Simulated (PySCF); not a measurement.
# triplet PbO: levels of theory compared

Aim: a comparison of 4 runs (U-revPBE/def2-TZVP, U-wB97M-V/def2-TZVP, UB3LYP/def2-TZVP, UPBE0/def2-TZVP) of triplet PbO. The job is set up through a Python script.

Program for the calculation: PySCF 2.14.0.

3 further runs of the same task are left out: 3 set aside as unsound or not needed. Runs told in other sessions of the task aren't counted.

## (1) The structure to begin with

PbO: 2 atoms, total charge 0, spin state triplet. As SMILES of the parent species, `[O][Pb]`. The bond length is the one measured for the parent species. That shape belongs to the parent species and isn't relaxed for this state.

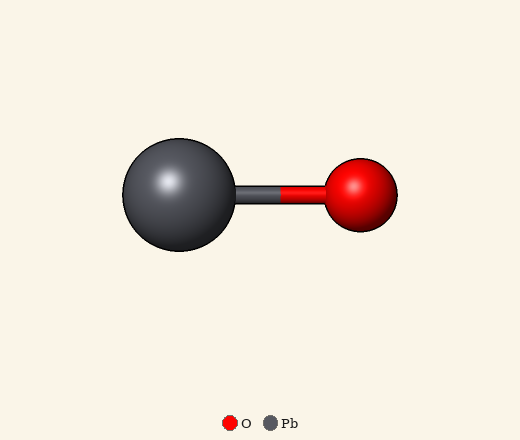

Viewed from a chosen angle; oxygen red, lead dark grey.

## (2) The energy at U-revPBE/def2-TZVP (core potential) (run 1)

File calc.py:

```python
from pyscf import gto, dft

molecule = gto.M(
    atom='''
O    0.000000   0.000000   0.000000
Pb   0.000000   0.000000   1.921813
''',
    verbose=3,
    ecp={'Pb': 'def2-svp'},
    max_memory=1860,
    basis='def2-tzvp',
    spin=2,
)

mf = dft.UKS(molecule)
mf.xc = 'revpbe'
mf.grids.level = 5
mf.conv_tol = 1e-10
mf.kernel()
if not mf.converged:
    mf = mf.newton().run(mf.mo_coeff, mf.mo_occ)

energy = mf.e_tot
print('E = %.10f Eh' % energy)
```

Launch:

```
$ OMP_NUM_THREADS=1 python calc.py
```

What it wrote:

```text
WARN: HOMO -0.600792754700859 >= LUMO -0.739318638588956

WARN: HOMO -0.0108006518068788 >= LUMO -0.0984909599646642

WARN: HOMO -0.0990565724725307 >= LUMO -0.139489476306963

WARN: HOMO -0.123349481546081 >= LUMO -0.27722772100476

WARN: HOMO -0.128121095396613 >= LUMO -0.222381371555782

WARN: HOMO -0.128697038177917 >= LUMO -0.220314459892562

WARN: HOMO -0.129487238468399 >= LUMO -0.226776678760269

WARN: HOMO -0.128752984414404 >= LUMO -0.22983930191425

WARN: HOMO -0.128854509659356 >= LUMO -0.229286196228642

WARN: HOMO -0.128808851793604 >= LUMO -0.22888942920957

WARN: HOMO -0.128812375375437 >= LUMO -0.228925976156361

WARN: HOMO -0.128808716140234 >= LUMO -0.228944479422847

WARN: HOMO -0.128811149555396 >= LUMO -0.228945092686214

WARN: HOMO -0.128810728559586 >= LUMO -0.228942983313935

WARN: HOMO -0.128810778971012 >= LUMO -0.228943420808424

WARN: HOMO -0.128810807632473 >= LUMO -0.228943422932147

converged SCF energy = -268.077378122973  <S^2> = 2.0047567  2S+1 = 3.0031694
E = -268.0773781230 Eh
```

Run time: 12 s. Hardware: 1 thread of Arm Neoverse V2, shared host; peak memory 0.38 GiB.

## (3) The energy at U-wB97M-V/def2-TZVP (core potential) (run 2)

File calc.py:

```python
from pyscf import gto, dft

molecule = gto.M(
    atom='''
O    0.000000   0.000000   0.000000
Pb   0.000000   0.000000   1.921813
''',
    basis='def2-tzvp',
    spin=2,
    charge=0,
    max_memory=1860,
    ecp={'Pb': 'def2-svp'},
    verbose=3,
)

ks = dft.UKS(molecule, xc='wb97m-v')
ks.conv_tol = 1e-10
ks.grids.level = 5
ks.nlcgrids.level = 1
ks.kernel()
if not ks.converged:
    ks = ks.newton().run(ks.mo_coeff, ks.mo_occ)

e_tot = ks.e_tot
print('Final energy', e_tot)
```

Launch:

```
$ OMP_NUM_THREADS=1 python calc.py
```

What it wrote:

```text
WARN: HOMO -0.544640315544817 >= LUMO -0.792597739598691

converged SCF energy = -267.925978911517  <S^2> = 2.0079653  2S+1 = 3.0053055
Final energy -267.92597891151746
```

Wall time 49 s (1 thread of Arm Neoverse V2, shared host); peak memory 0.42 GiB.

Run 3 isn't shown in full; the table further down has it.

## (4) A single-point energy at UPBE0/def2-TZVP (core potential) (run 4)

File input.py:

```python
from pyscf import gto, dft

molecule = gto.M(
    atom='''
O      0.000000     0.000000     0.000000
Pb     0.000000     0.000000     3.631700
''',
    ecp={'Pb': 'def2-svp'},
    verbose=3,
    unit='bohr',
    basis='def2-tzvp',
    max_memory=1860,
    spin=2,
)

mf = dft.UKS(molecule)
mf.xc = 'pbe0'
mf.conv_tol = 1e-10
mf.grids.level = 5
mf.kernel()
if not mf.converged:
    mf = mf.newton().run(mf.mo_coeff, mf.mo_occ)

etot = mf.e_tot
print('E(%s) = %.9f' % ('PBE0', etot))
```

Launch:

```
$ OMP_NUM_THREADS=1 python input.py
```

What it wrote:

```text
WARN: HOMO -0.585666677690709 >= LUMO -0.768022533432384

WARN: HOMO -0.0425530165962655 >= LUMO -0.126822479514853

WARN: HOMO -0.161933121738244 >= LUMO -0.190741727763729

WARN: HOMO -0.164070536003873 >= LUMO -0.164143720285139

WARN: HOMO -0.164224077360153 >= LUMO -0.164310038228386

WARN: HOMO -0.164345630393637 >= LUMO -0.163998866101345

WARN: HOMO -0.164472675963449 >= LUMO -0.163865975055753

WARN: HOMO -0.164380406828901 >= LUMO -0.164004727253037

WARN: HOMO -0.164361478689631 >= LUMO -0.163965050811729

WARN: HOMO -0.164366073770736 >= LUMO -0.163977708217622

WARN: HOMO -0.164367058031065 >= LUMO -0.163977385367559

WARN: HOMO -0.164368212658548 >= LUMO -0.163976420957525

WARN: HOMO -0.1643681387526 >= LUMO -0.163976481164717

converged SCF energy = -267.940540381307  <S^2> = 2.0063616  2S+1 = 3.0042381
E(PBE0) = -267.940540381
```

It took 12 s on 1 thread of Arm Neoverse V2, shared host; peak memory 0.38 GiB.

## (5) All runs side by side

| run | level | nlc grid | energy (Eh) | dipole moment (D) | HOMO energy (eV) | ⟨S²⟩ | wall time |
| --- | --- | --- | --- | --- | --- | --- | --- |
| 1 | U-revPBE/def2-TZVP (core potential) | – | -268.077378 | 1.55 | -3.51 | 2.005 | 12 s |
| 2 | U-wB97M-V/def2-TZVP (core potential) | 1 | -267.925979 | 1.86 | -6.36 | 2.008 | 49 s |
| 3 | UB3LYP/def2-TZVP (core potential) | – | -268.080081 | 1.85 | -4.02 | 2.005 | 11 s |
| 4 | UPBE0/def2-TZVP (core potential) | – | -267.940540 | 1.79 | -4.47 | 2.006 | 12 s |

## (6) Outcome

```
                                 quantity          value
                      run 4: total energy  -267.94054 Eh
                     run 4: dipole moment         1.79 D
run 4: HOMO energy (highest over α and β)       -4.47 eV
 run 4: LUMO energy (lowest over α and β)       -4.46 eV
                              run 4: ⟨S²⟩          2.006
```

The dipole moment (its size) runs from 1.55 D (U-revPBE/def2-TZVP) to 1.86 D (U-wB97M-V/def2-TZVP). Totals of different functionals can't be ranked against each other. All runs together took 84 s, the longest 49 s.

Huber and Herzberg's tables give the ground state of this molecule as 1Σ+; the runs here treat another spin state.
